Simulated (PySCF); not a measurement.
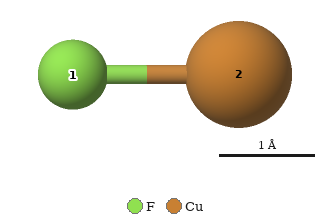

Figure 1. The input geometry (ball-and-stick view, seen on its broad side; atoms are numbered from 1 in the order of the input). Sticks mark near contacts. Bond lengths as drawn: Cu–F 1.75 Å.

## Run report: CuF, NMR shielding calculation

CuF (Copper monofluoride), SMILES [F][Cu], computed with GIAO PBE/pcSseg-2 NMR shielding, non-relativistic, gas phase (PySCF 2.14.0).

The geometry comes from this level: PBE0-D3(BJ)/def2-SVP. Figures and captions count atoms from 1; the log counts them from 0 in places.

### Input file
```
{"job": {"kind": "nmr", "xc": "PBE", "basis": "pcSseg-2", "pop": false}, "charge": 0, "multiplicity": 1}
F      0.899265    -0.067458    -0.000933
Cu    -0.849545    -0.020252    -0.021297
```

The first line tells a small driver script what to run in PySCF; the rest is the geometry in Å.

Run as:
```bash
OMP_NUM_THREADS=1 python <driver script> task.json out
```

### Log
```
coarse grid: 12744 points
cycle   1  E = -1737.1320088828  dE =  2.510e+00  |g| = 5.572e+00  |ddm| = 1.939e+00
cycle   2  E = -1719.2040236350  dE =  1.793e+01  |g| = 1.308e+01  |ddm| = 5.922e+00
cycle   3  E = -1738.3081206559  dE = -1.910e+01  |g| = 4.447e+00  |ddm| = 5.124e+00
cycle   4  E = -1733.6908560164  dE =  4.617e+00  |g| = 5.258e+00  |ddm| = 2.912e+00
cycle   5  E = -1739.9834229092  dE = -6.293e+00  |g| = 1.217e+00  |ddm| = 2.591e+00
cycle   6  E = -1740.0839113348  dE = -1.005e-01  |g| = 3.928e-01  |ddm| = 6.365e-01
cycle   7  E = -1740.1167777050  dE = -3.287e-02  |g| = 1.056e-01  |ddm| = 3.030e-01
cycle   8  E = -1740.1177610083  dE = -9.833e-04  |g| = 4.250e-02  |ddm| = 8.025e-02
cycle   9  E = -1740.1179788865  dE = -2.179e-04  |g| = 4.332e-03  |ddm| = 2.172e-02
cycle  10  E = -1740.1179815623  dE = -2.676e-06  |g| = 2.763e-03  |ddm| = 2.852e-03
final grid: 24648 points
cycle  11  E = -1740.1179300039  dE =  1.557e-05  |g| = 1.411e-02  |ddm| = 6.414e-03
cycle  12  E = -1740.1175917226  dE =  3.383e-04  |g| = 6.680e-02  |ddm| = 2.960e-02
cycle  13  E = -1740.1179452087  dE = -3.535e-04  |g| = 2.619e-03  |ddm| = 2.482e-02
cycle  14  E = -1740.1179463952  dE = -1.187e-06  |g| = 4.354e-04  |ddm| = 1.409e-03
cycle  15  E = -1740.1179464143  dE = -1.908e-08  |g| = 2.485e-05  |ddm| = 2.335e-04
cycle  16  E = -1740.1179464144  dE = -5.934e-11  |g| = 3.895e-06  |ddm| = 8.776e-06
```

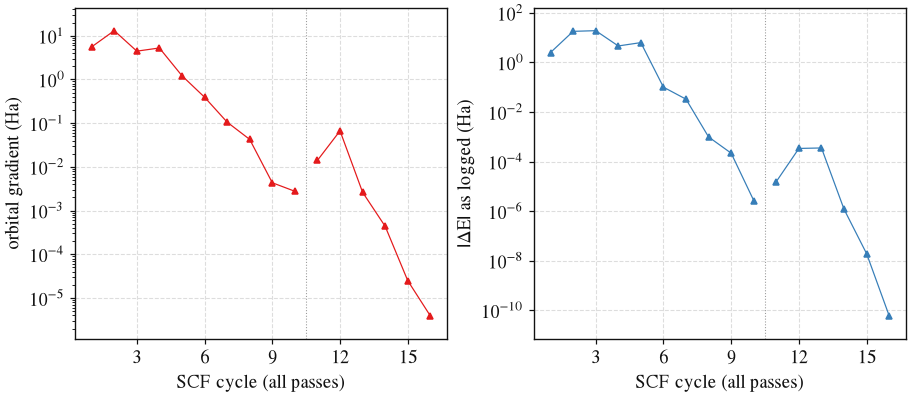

Figure 2. Convergence of the self-consistent field: orbital gradient and size of the energy change against the SCF cycle. The dotted line marks the change from a coarse to the final integration grid. The first 10 cycles use a coarse grid, the final grid takes over at cycle 11, and the field converges after 16 cycles in all.

```
converged SCF energy = -1740.1179464144

GIAO shielding tensors (ppm)
atom      isotropic    diamagn.    paramagn.     s11        s22        s33       span
  0 F      644.812     470.090     174.722    490.157    722.137    722.142    231.985
  1 Cu     320.669    2403.883   -2083.214   -722.903   -722.896   2407.807   3130.711
```

### Results in brief

```json
{"quantity": "outcome", "value": "converged"}
{"quantity": "total energy", "value": "−1740.117946 hartree"}
{"quantity": "HOMO", "value": "−5.84 eV"}
{"quantity": "LUMO", "value": "−3.89 eV"}
{"quantity": "dipole moment", "value": "4.64 D"}
{"quantity": "isotropic shielding, F", "value": "644.8 ppm"}
{"quantity": "isotropic shielding, Cu", "value": "320.7 ppm"}
{"quantity": "hardware", "value": "1 CPU thread, shared host"}
{"quantity": "wall time", "value": "4.1 s"}
{"quantity": "peak memory", "value": "0.36 GiB"}
```

Hardware used: one thread of Arm Neoverse V2. The machine was shared with other jobs.
